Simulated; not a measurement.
**SrTl2 (001): surface energy and levels**

Aim: for SrTl2, relax the bulk, then compute energy, relaxation and work function or band edges of the (001) face.

Program: an electronic-structure code. Level of theory: DFT PBEsol, scalar-relativistic, plane waves, PAW. These are calculated values, not measurements.

### 1 Starting point

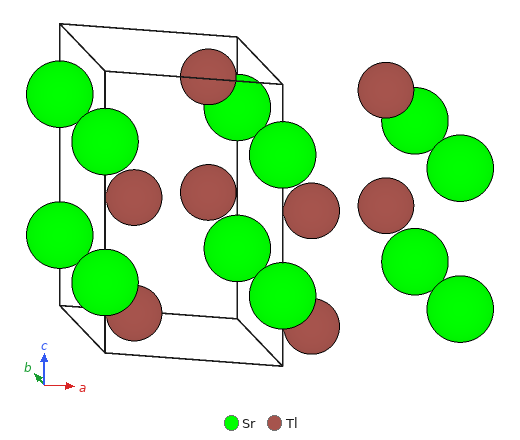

The starting structure, seen slightly off an axis (strontium green, thallium brown). 2×1×1 cells are drawn. Atoms on the faces are drawn again on the opposite ones.

Structure file:

```
CELL_PARAMETERS angstrom
5.11236 0.00000 0.00000
-2.55618 4.42744 0.00000
0.00000 0.00000 8.09414
ATOMIC_POSITIONS crystal
Sr 0.00000 0.00000 0.25000
Sr 0.00000 0.00000 0.75000
Tl 0.33333 0.66667 0.04500
Tl 0.66667 0.33333 0.54500
Tl 0.66667 0.33333 0.95500
Tl 0.33333 0.66667 0.45500
```

### 2 A first look at the start

Input file input.yaml:

```yaml
crystal:
  lattice:
    - [5.1123638659, 0.0, 0.0]
    - [-2.5561819328, 4.4274369812, 0.0]
    - [0.0, 0.0, 8.094140952]
  atoms:
    - { symbol: Sr, position: [0.0, 0.0, 0.25] }
    - { symbol: Sr, position: [0.0, 0.0, 0.75] }
    - { symbol: Tl, position: [0.3333333333, 0.6666666667, 0.045] }
    - { symbol: Tl, position: [0.6666666667, 0.3333333333, 0.545] }
    - { symbol: Tl, position: [0.6666666667, 0.3333333333, 0.955] }
    - { symbol: Tl, position: [0.3333333333, 0.6666666667, 0.455] }
basis:
  ecutwfc: 420
kpoints:
  mp_grid: { grid: [6, 6, 2] }
hamiltonian:
  xc: pbesol
scf:
  occupations: { method: gaussian, width: 0.1 }
output:
  forces: true
  stress: true
  eigenvalues: true
```

Launch:

```
$ dft run input.yaml --threads 4 --pin off --max-ram 10240MiB --backend cpu --events-out ev --progress --plain --runs-dir out
```

Output, shortened:

```text
[...]
SCF converged after 6 iterations
Free energy (F): -52169.641434 eV
[...]
E sigma→0 (E₀):  -52169.637243 eV
Entropy (-TS):   -0.008381 eV (-1.397 meV/atom)
Fermi energy:    9.655195 eV
[...]
--- Forces (eV/Å), atoms counted from 1 ---
  atom   1  Sr    -0.00000000    -0.00000000     0.00000000
  atom   2  Sr     0.00000000     0.00000000     0.00000000
  atom   3  Tl     0.00000000    -0.00000000     0.05716973
  atom   4  Tl    -0.00000000     0.00000000     0.05716973
  atom   5  Tl    -0.00000000     0.00000000    -0.05716973
  atom   6  Tl     0.00000000    -0.00000000    -0.05716973
[...]
--- Stress (GPa, compression-positive) ---
       -0.256500      -0.000000       0.000000
       -0.000000      -0.256500       0.000000
        0.000000       0.000000       0.004278
  P = ⅓ Tr σ = -0.1696 GPa (-1.696 kbar)
--- Band table (eV; the first three rows and the last of 14) ---
[...]
```

Run time: 2.3 s. Hardware: 4 threads of Arm Neoverse V1, shared host; peak memory 0.54 GiB.

The probe gives pressure -0.2 GPa, largest force 0.06 eV/Å, gap on this mesh none (metal). The gap decides the next run's mesh: 9×9×6 points.

### 3 Full relaxation

Changes to input.yaml since step 2:

```diff
@@ -15,3 +15,3 @@
 kpoints:
-  mp_grid: { grid: [6, 6, 2] }
+  mp_grid: { grid: [9, 9, 6] }
 hamiltonian:
@@ -24 +24,6 @@
   eigenvalues: true
+relax:
+  adjacent_minimum: "off"
+  f_tol: 0.005
+  max_steps: 80
+  cell: { stress_tol: 0.05 }
```

Launch:

```
$ dft run input.yaml --threads 4 --pin off --max-ram 10240MiB --backend cpu --events-out ev --progress --plain --runs-dir out
```

Output, shortened:

```text
Warning: RAYON_NUM_THREADS=4 ignored (pool sized by the plan → 4); use --threads N
[...]
Pseudopotentials: kind: paw
Pseudopotential: Sr, paw, valence charge 10, recommended cutoff 420 eV (normal), Sr.paw
Pseudopotential: Tl, paw, valence charge 13, recommended cutoff 420 eV (normal), Tl.paw
Functional definition: PBEsol
[...]
Crystal: 6 atoms, lattice volume = 183.208 Å³
Basis set: ecut = 420 eV, 3585 PW (Γ), exchange–correlation on 72×72×120 points (8 copies of the dense FFT grid, shifted against one another)
Bands: 44, of which v1, the nominal top of the filled ones, is band 36 counted from 1 (35 counted from 0)
Symmetry: 24 space group operations
Space group: P63/mmc (ITA 194), of the structure as read, at distance tolerance 5.7e-5 Å
k-points: 48 of 486
[...]
SCF iter   1: F=—  HF=-52169.559492 eV  |F-HF|=—  |Δ(HF+E_count)|=         —  Δρ=2.14e-3  dr2=8.68e-3  ethr=1.77e-3  ⟨swp⟩=10.6  Hψ=11486  notcnv=0
[...]
        0.000000       0.000000       0.014256
  P = ⅓ Tr σ = 0.0031 GPa (0.031 kbar)
--- Band table (eV; the first three rows and the last of 48) ---
[...]
--- Relaxed structure (3 steps of the walk, 3 accepted, 1 SCFs on fresh bases) ---
  F+E_penalty+E_count = -52169.56304832 eV   max|allowed force component| = 2.368e-3 eV/Å   (the final SCF, on the basis selected at the relaxed cell)
  cell:  # Å, volume = 183.1616 Å³
    - [5.096068626577031, -8.632655047631948e-11, 0.0]
    - [-2.548034313213755, 4.413324890087746, 0.0]
    - [0.0, 0.0, 8.14391647733462]
  atoms:
    - { symbol: Sr, position: [1.4601430315844807e-34, 3.129574977017299e-34, 0.25] }
    - { symbol: Sr, position: [-2.0587002055013346e-34, -4.410404890391193e-34, 0.7499999999999999] }
    - { symbol: Tl, position: [0.33333333333333337, 0.6666666666666667, 0.04814460228912385] }
    - { symbol: Tl, position: [0.6666666666666666, 0.3333333333333333, 0.5481446022891238] }
    - { symbol: Tl, position: [0.6666666666666666, 0.3333333333333333, 0.9518553977108759] }
    - { symbol: Tl, position: [0.33333333333333337, 0.6666666666666667, 0.4518553977108761] }
```

Run time: 23 s. Hardware: 4 threads of Arm Neoverse V1, shared host; peak memory 0.69 GiB.

Step by step:

| step | E - E(step 1) (eV/cell) | largest force component (eV/Å) | pressure (GPa) | volume (Å³) |
| --- | --- | --- | --- | --- |
| 1 | 0.0000 | 0.0783 | -0.07 | 183.21 |
| 2 | -0.0048 | 0.0080 | 0.03 | 182.94 |
| 3 | -0.0048 | 0.0024 | 0.00 | 183.16 |
| 4 | -0.0048 | 0.0024 | 0.00 | 183.16 |

Step 1 is the start. Step 4 repeats the geometry before it on a plane-wave basis chosen anew for that cell, so its energy need not be comparable with the rows above.

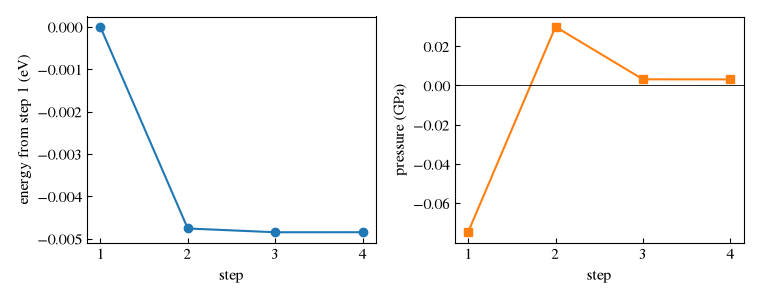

Energy and pressure along the relaxation.

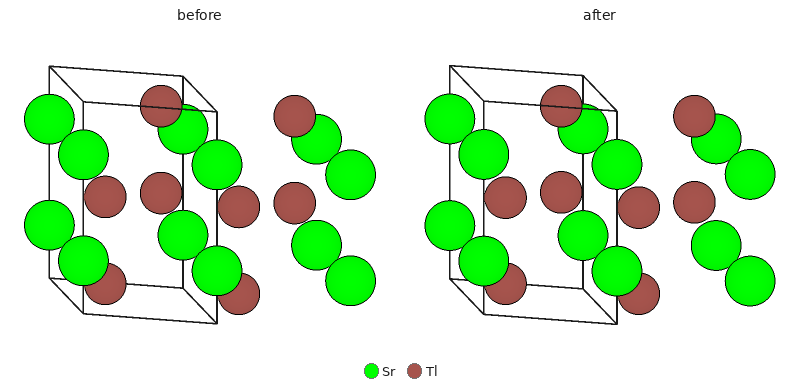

Before and after, at one scale. The change is too small to see at this scale.

|  | before | after | change |
| --- | --- | --- | --- |
| a (Å) | 5.112 | 5.096 | -0.3 % |
| b (Å) | 5.112 | 5.096 | -0.3 % |
| c (Å) | 8.094 | 8.144 | +0.6 % |
| volume (Å³/atom) | 30.53 | 30.53 | 0.0 % |
| shortest distance (Å) | 3.040 | 3.045 | +0.2 % |
| space group (0.01 Å) | P6_3/mmc | P6_3/mmc | same |

Forces and stress were held to the start's 24 operations: a distortion of lower symmetry was not tested.

### 4 The bulk in the cell of the plane

Input file input.yaml:

```yaml
crystal:
  lattice:
    - [5.0960686266, 0.0, 0.0]
    - [-2.5480343133, 4.41332489, 0.0]
    - [0.0, 0.0, 8.1439164773]
  atoms:
    - { symbol: Sr, position: [0.0, 0.0, 0.25] }
    - { symbol: Sr, position: [0.0, 0.0, 0.75] }
    - { symbol: Tl, position: [0.3333333333, 0.6666666667, 0.0481446023] }
    - { symbol: Tl, position: [0.6666666667, 0.3333333333, 0.5481446023] }
    - { symbol: Tl, position: [0.6666666667, 0.3333333333, 0.9518553977] }
    - { symbol: Tl, position: [0.3333333333, 0.6666666667, 0.4518553977] }
basis:
  ecutwfc: 420
kpoints:
  mp_grid: { grid: [9, 9, 5] }
hamiltonian:
  xc: pbesol
scf:
  occupations: { method: gaussian, width: 0.1 }
output:
  forces: true
  stress: true
  eigenvalues: true
```

Launch:

```
$ dft run input.yaml --threads 4 --pin off --max-ram 10240MiB --backend cpu --events-out ev --progress --plain --runs-dir out
```

Output, shortened:

```text
[...]
SCF converged after 7 iterations
Free energy (F): -52169.553201 eV
[...]
E sigma→0 (E₀):  -52169.546976 eV
Entropy (-TS):   -0.012451 eV (-2.075 meV/atom)
Fermi energy:    9.806640 eV
[...]
--- Forces (eV/Å), atoms counted from 1 ---
  atom   1  Sr    -0.00000000    -0.00000000     0.00000000
  atom   2  Sr     0.00000000     0.00000000     0.00000000
  atom   3  Tl    -0.00000000    -0.00000000    -0.00551103
  atom   4  Tl     0.00000000     0.00000000    -0.00551103
  atom   5  Tl     0.00000000     0.00000000     0.00551103
  atom   6  Tl    -0.00000000    -0.00000000     0.00551103
[...]
--- Stress (GPa, compression-positive) ---
        0.021847       0.000000       0.000000
        0.000000       0.021847      -0.000000
        0.000000      -0.000000      -0.097343
  P = ⅓ Tr σ = -0.0179 GPa (-0.179 kbar)
--- Band table (eV; the first three rows and the last of 36) ---
[...]
```

It took 4.3 s on 4 threads of Arm Neoverse V1, shared host; peak memory 0.61 GiB.

Bulk reference and slab share their plane, in-plane mesh and smearing. Its energy with the smearing taken to zero: -8694.9245 eV/atom.

### 5 The (001) slab

Planes are indexed in the bulk's conventional cell (P6_3/mmc (No. 194)), a = 5.096 Å, b = 5.096 Å, c = 8.144 Å, α = 90.00°, β = 90.00°, γ = 120.00°.

The slab is a (001) slab, 14.6 Å thick as cut, with 15 Å of vacuum; its outer planes are Tl (top) and Sr (bottom).

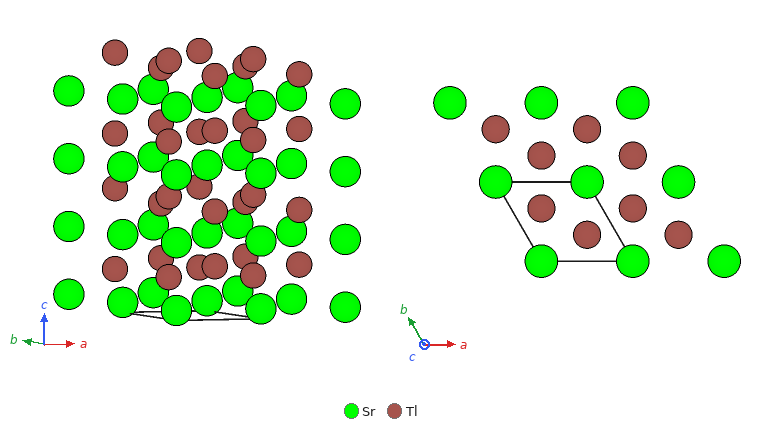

The slab as cut, seen from the side (left, normal up) and from above (right); strontium green, thallium brown. 2×2 surface cells are drawn, with atoms on the cell's edges repeated; the outline under the slab is one cell, and the vacuum is left out.

### 6 Single point on the unrelaxed (001) slab

The cell repeats along c, and a dipole correction in the vacuum removes the field between the copies.

Input file input.yaml:

```yaml
crystal:
  lattice:
    - [5.0960686266, 0.0, 0.0]
    - [-2.5480343133, 4.41332489, 0.0]
    - [0.0, 0.0, 29.6439394552]
  atoms:
    - { symbol: Sr, position: [0.0, 0.0, 0.2530028106] }
    - { symbol: Tl, position: [0.3333333333, 0.6666666667, 0.308457434] }
    - { symbol: Tl, position: [0.6666666667, 0.3333333333, 0.3349104377] }
    - { symbol: Sr, position: [0.0, 0.0, 0.3903650612] }
    - { symbol: Tl, position: [0.6666666667, 0.3333333333, 0.4458196846] }
    - { symbol: Tl, position: [0.3333333333, 0.6666666667, 0.4722726883] }
    - { symbol: Sr, position: [0.0, 0.0, 0.5277273117] }
    - { symbol: Tl, position: [0.3333333333, 0.6666666667, 0.5831819351] }
    - { symbol: Tl, position: [0.6666666667, 0.3333333333, 0.6096349388] }
    - { symbol: Sr, position: [0.0, 0.0, 0.6650895623] }
    - { symbol: Tl, position: [0.6666666667, 0.3333333333, 0.7205441857] }
    - { symbol: Tl, position: [0.3333333333, 0.6666666667, 0.7469971894] }
basis:
  ecutwfc: 420
kpoints:
  mp_grid: { grid: [9, 9, 1] }
hamiltonian:
  xc: pbesol
scf:
  occupations: { method: gaussian, width: 0.1 }
output:
  forces: true
  eigenvalues: true
  write_density: true
  write_potential: true
  elf: true
  volumetric_format: npy
efield:
  axis: 3
  dipole_correction: true
  ramp_width: 0.04
```

Launch:

```
$ dft run input.yaml --threads 4 --pin off --max-ram 10240MiB --backend cpu --events-out ev --progress --plain --runs-dir out
```

Output, shortened:

```text
Warning: RAYON_NUM_THREADS=4 ignored (pool sized by the plan → 4); use --threads N
[...]
[... 4 set-up lines as earlier in the session ...]
[...]
Crystal: 12 atoms, lattice volume = 666.710 Å³
Basis set: ecut = 420 eV, 13125 PW (Γ), exchange–correlation on 72×72×400 points (8 copies of the dense FFT grid, shifted against one another)
Bands: 87, of which v1, the nominal top of the filled ones, is band 72 counted from 1 (71 counted from 0)
Symmetry: 6 space group operations
Space group: P3m1 (ITA 156), of the structure as read, at distance tolerance 8.7e-5 Å
k-points: 12 of 81 (time reversal used)
[...]
SCF iter   1: F=—  HF=-104337.144662 eV  |F-HF|=—  |Δ(HF+E_count)|=         —  Δρ=2.47e-3  dr2=7.58e-1  ethr=1.77e-3  p=-0.124 e·Å  D=-3.36e-2 V/Å  ΔV_dip=1.00 eV  dr2_dipole=9.96e-2  V_vac-E_F(+/−)=3.89/2.90 eV  ⟨swp⟩=13.2  Hψ=6089  notcnv=0
[...]
WARN: efield: at this solve's end the planar-averaged density reaches 1.25e-5 e/Å³ inside the ramp window [0.9463, 0.0537] (bound 1e-5 e/Å³); the window's nearer edge stands 5.91 Å from this solve's nearest atom along the axis. Its work functions, free energy, forces, stress, dipole, [...]
WARN: The output density's exchange-correlation potential varies sharply where the density is thin. Do not read a vacuum level from v_tot or v_xc, or from such a field of the output density. On a cell that repeats whose density bears no net charge and no dipole along the vacuum's axis use [...]
SCF converged after 10 iterations
Free energy (F): -104337.089709 eV
[...]
E sigma→0 (E₀):  -104337.076999 eV
Entropy (-TS):   -0.025419 eV (-2.118 meV/atom)
Fermi energy:    3.991340 eV
Dipole field:    D = -0.043308 V/Å  (p = -0.159566 e·Å, saw-weighted, corrected)
Work function:   Φ+ = 3.7680 eV   Φ− = 2.4839 eV
Levels:          The Fermi level and band energies are counted from a zero that moves with the ramp; work functions are not
Vacuum region:   at the solve's end the planar-averaged density reaches 1.25e-5 e/Å³ inside the ramp window [0.9463, 0.0537] (bound 1e-5 e/Å³)
[...]
--- Forces (eV/Å), atoms counted from 1 ---
  atom   1  Sr     0.00000000     0.00000000     0.21798978
  atom   2  Tl     0.00000000     0.00000000    -0.46306778
  atom   3  Tl     0.00000000     0.00000000     0.11031304
  atom   4  Sr     0.00000000     0.00000000     0.05869050
  atom   5  Tl     0.00000000     0.00000000     0.03626290
  atom   6  Tl    -0.00000000    -0.00000000     0.01966651
  atom   7  Sr     0.00000000    -0.00000000    -0.06651913
  atom   8  Tl     0.00000000    -0.00000000    -0.03151011
[...]
--- Band table (eV; the first three rows and the last of 12) ---
[...]
```

It took 33 s on 4 threads of Arm Neoverse V1, shared host; peak memory 1.6 GiB.

This gives work function 3.77 eV (top face), 2.48 eV (bottom face); dipole along +c -0.160 e·Å per cell.

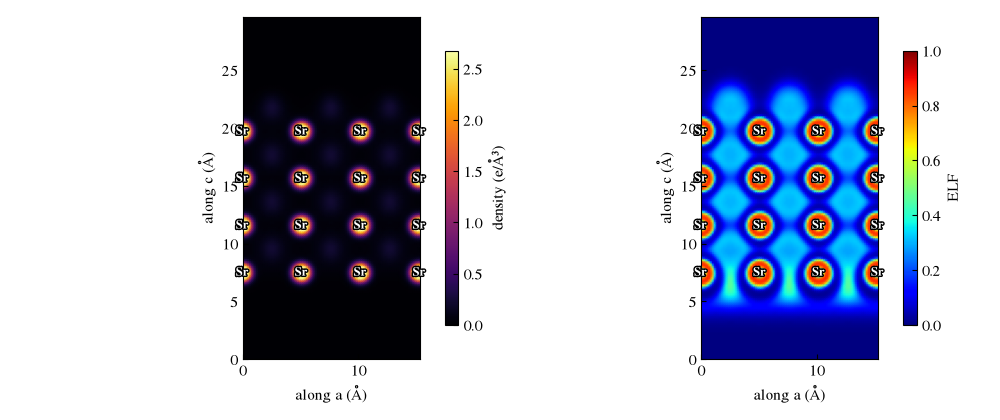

Density (left) and ELF (right) in a lattice plane of the grid's cell (edges 5.10 and 29.64 Å, at 0.000 of the third edge), which holds Sr. Only atoms in the plane are labelled. Both are smooth fields of the valence electrons: close to the nuclei they are not physical.

The highest ELF values outside the cores: 0.73 outside the outer layer, 2.8 Å from Tl.

### 7 Changing settings: ecutwfc 36.7 Ry

Changes to input.yaml since step 6:

```diff
@@ -19,3 +19,3 @@
 basis:
-  ecutwfc: 420
+  ecutwfc: "36.7 Ry"
 kpoints:
@@ -29,6 +29,2 @@
   eigenvalues: true
-  write_density: true
-  write_potential: true
-  elf: true
-  volumetric_format: npy
 efield:
```

Launch:

```
$ dft run input.yaml --threads 4 --pin off --max-ram 10240MiB --backend cpu --events-out ev --progress --plain --runs-dir out
```

Output, shortened:

```text
Warning: RAYON_NUM_THREADS=4 ignored (pool sized by the plan → 4); use --threads N
[...]
[... 4 set-up lines as earlier in the session ...]
[...]
Crystal: 12 atoms, lattice volume = 666.710 Å³
Basis set: ecut = 499.3289376138798 eV, 16945 PW (Γ), exchange–correlation on 80×80×450 points (8 copies of the dense FFT grid, shifted against one another)
Bands: 87, of which v1, the nominal top of the filled ones, is band 72 counted from 1 (71 counted from 0)
[... 2 set-up lines as earlier in the session ...]
k-points: 12 of 81 (time reversal used)
[...]
SCF iter   1: F=—  HF=-104337.154149 eV  |F-HF|=—  |Δ(HF+E_count)|=         —  Δρ=2.49e-3  dr2=7.56e-1  ethr=1.77e-3  p=-0.124 e·Å  D=-3.36e-2 V/Å  ΔV_dip=1.00 eV  dr2_dipole=9.79e-2  V_vac-E_F(+/−)=3.89/2.90 eV  ⟨swp⟩=13.0  Hψ=6069  notcnv=0
[...]
WARN: efield: at this solve's end the planar-averaged density reaches 1.48e-5 e/Å³ inside the ramp window [0.9463, 0.0537] (bound 1e-5 e/Å³); the window's nearer edge stands 5.91 Å from this solve's nearest atom along the axis. Its work functions, free energy, forces, stress, dipole, [...]
SCF converged after 10 iterations
Free energy (F): -104337.099351 eV
[...]
E sigma→0 (E₀):  -104337.086643 eV
Entropy (-TS):   -0.025416 eV (-2.118 meV/atom)
Fermi energy:    3.991231 eV
Dipole field:    D = -0.043313 V/Å  (p = -0.159586 e·Å, saw-weighted, corrected)
Work function:   Φ+ = 3.7680 eV   Φ− = 2.4839 eV
Levels:          The Fermi level and band energies are counted from a zero that moves with the ramp; work functions are not
Vacuum region:   at the solve's end the planar-averaged density reaches 1.48e-5 e/Å³ inside the ramp window [0.9463, 0.0537] (bound 1e-5 e/Å³)
[...]
--- Forces (eV/Å), atoms counted from 1 ---
  atom   1  Sr    -0.00000000     0.00000000     0.21807888
  atom   2  Tl     0.00000000    -0.00000000    -0.46286228
  atom   3  Tl     0.00000000     0.00000000     0.11031143
  atom   4  Sr     0.00000000     0.00000000     0.05870899
  atom   5  Tl     0.00000000     0.00000000     0.03626973
  atom   6  Tl     0.00000000    -0.00000000     0.01964947
  atom   7  Sr     0.00000000    -0.00000000    -0.06652373
  atom   8  Tl     0.00000000    -0.00000000    -0.03148075
[...]
--- Band table (eV; the first three rows and the last of 12) ---
[...]
```

It took 32 s on 4 threads of Arm Neoverse V1, shared host; peak memory 2 GiB.

```
    run     ending  energy change  gap (eV)  force (eV/Å)  cycles  time
 step 6  converged              0      0.00          0.58      10  33 s
variant  converged  -0.8 meV/atom      0.00          0.58      10  32 s
```

Changing the cutoff moves the energy by -0.8 meV/atom. More plane waves (499.329 against 420 eV) lower the energy, so the reference carries about that much basis error.

(Part 1 of 2 ends here.)
